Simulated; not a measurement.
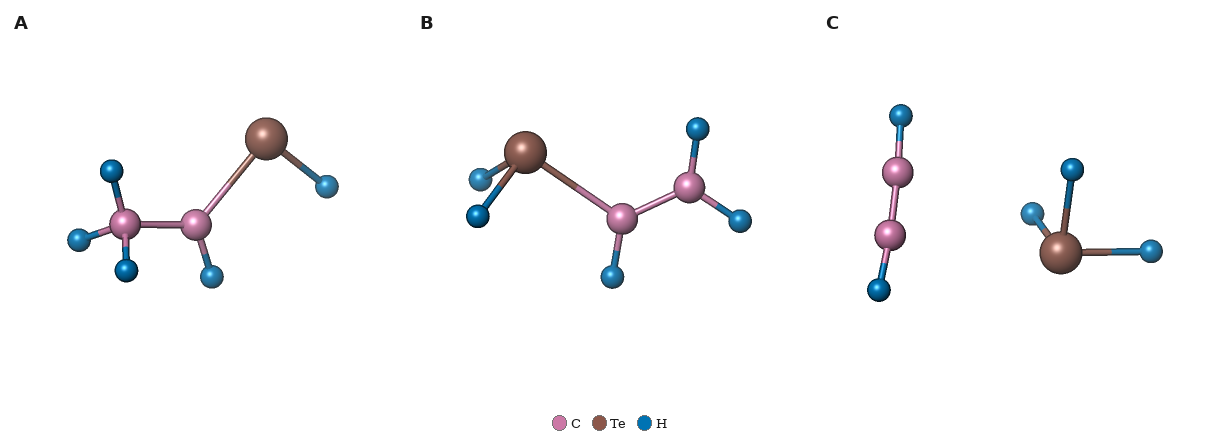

3 stationary structures of one formula. Charge +1, singlet. Geometries: PBE0-D4/def2-TZVP. Electronic energies: PBE0-D4/def2-TZVP, without zero-point energy. No frequency run is at hand to confirm each as a minimum. Each is one conformer, not always the lowest.

### Rank them by energy, lowest first.

A is lowest (Cs); B lies 0.442 eV above it (Cs), C lies 2.384 eV above it (Cs).

Timing: 3 timed runs behind this (inputs of 8 atoms) took 22 to 32 s of wall time each, on 2 threads of Arm Neoverse V1. The hosts were shared with other jobs. The program was a development build.
